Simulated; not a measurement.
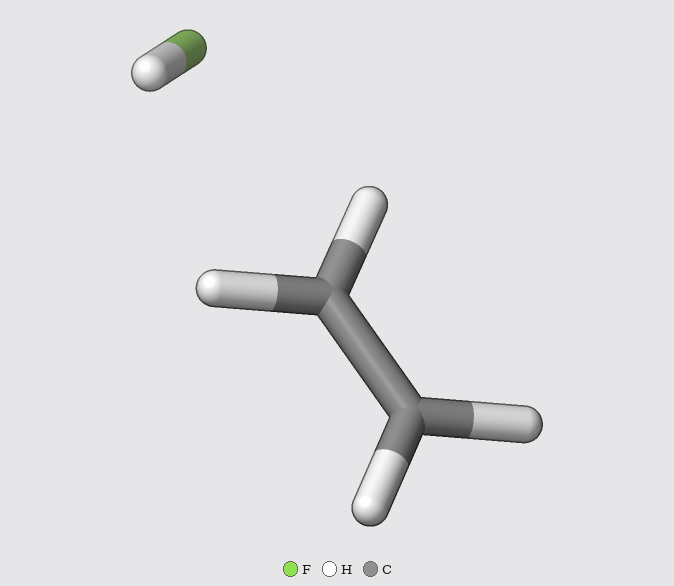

The structure as it stands in the input.

The calculation was set up as follows.

```yaml
crystal:
  periodic: [false, false, false]
  atoms:
    - {symbol: F, position_ang: [-0.357600, -0.220300, -3.095900]}
    - {symbol: H, position_ang: [0.051800, 0.477800, -2.628600]}
    - {symbol: C, position_ang: [-0.121600, -0.212700, 1.563800]}
    - {symbol: C, position_ang: [0.218700, 0.128400, 0.338600]}
    - {symbol: H, position_ang: [-0.233000, -1.244000, 1.856900]}
    - {symbol: H, position_ang: [-0.298900, 0.519800, 2.334500]}
    - {symbol: H, position_ang: [0.338900, 1.162500, 0.054400]}
    - {symbol: H, position_ang: [0.401700, -0.611500, -0.423600]}
basis:
  gaussian: {orbitals: def2-SVP}
hamiltonian: {xc: pbe, dispersion: d4}
relax: {f_tol: 0.03, max_steps: 250}
```

Command:

```sh
dft run in.yaml --threads 2 --pin off --events-out ev --progress --plain --max-ram 5222MiB
```

What the program printed (its end):

```
mean field -4862.01757735 eV, -178.6758503736 hartree, gradient 1.5e-5 eV, S^2 0.000000; 1 other end points of the search recorded, 0 dependent functions left out
the calculation of the forces begins
reference -4862.01760204 eV, -178.6758512809 hartree; 13, 13 occupied and 54, 54 virtual orbitals, 754 factors
Total energy: -4862.09783122 eV, -178.6787996489 hartree
Atom 0 at    -0.631807    -0.766427    -2.046226 Å, force     0.000359    -0.001016    -0.000705 eV/Å
Atom 1 at    -0.661063    -0.203077    -1.291911 Å, force    -0.000446     0.000506     0.000318 eV/Å
Atom 2 at    -0.227092    -0.250743     0.850247 Å, force     0.001556     0.000224    -0.001794 eV/Å
Atom 3 at     0.658410     0.576204     0.266270 Å, force    -0.000611    -0.002774     0.000184 eV/Å
Atom 4 at    -0.311334    -1.306425     0.544127 Å, force    -0.000466     0.001388     0.000398 eV/Å
Atom 5 at    -0.902124     0.092984     1.651083 Å, force    -0.000131    -0.000144     0.000680 eV/Å
Atom 6 at     0.748217     1.634105     0.562757 Å, force     0.000317     0.000826     0.000389 eV/Å
Atom 7 at     1.326793     0.223378    -0.536247 Å, force    -0.000579     0.000990     0.000530 eV/Å
Dipole moment:     0.044400     0.232511     0.397161 e Å
```

The run behind this (8 atoms in its input) needed 37 s on 2 threads (processor not recorded). The program was a development build.
